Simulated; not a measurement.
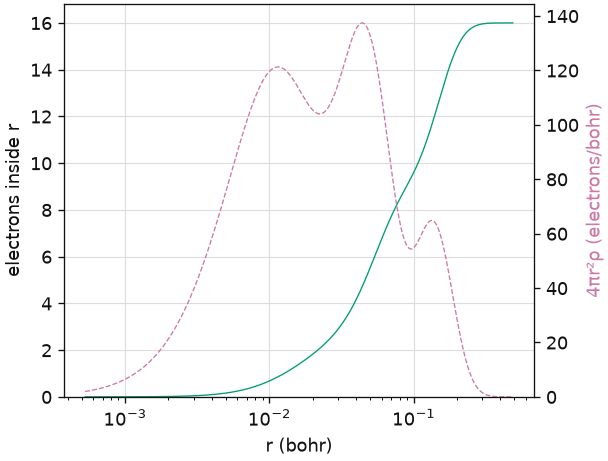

System: Am⁷⁹⁺ (Z = 95, 16 electrons), configuration [He] 2s2 2p5 3s2 3p5. Theory: non-relativistic Kohn-Sham, r2SCAN, spin-unpolarised, spherical densities, point nucleus (computed with the in-house radial solver).

The plot shows the number of electrons inside radius r (solid) and the radial density 4πr²ρ (dashed).

> Read the plot.

The count levels off at 16 electrons. Half of them lie within 0.0735 bohr, 90 % within 0.184 bohr and 99 % within 0.262 bohr. The radial density has minima at 0.0224 and 0.0960 bohr, where the count stands at 2.1 and 9.4; these part the shells that the density resolves.

Run time: the run behind this took 0.06 s on one thread (processor not recorded).
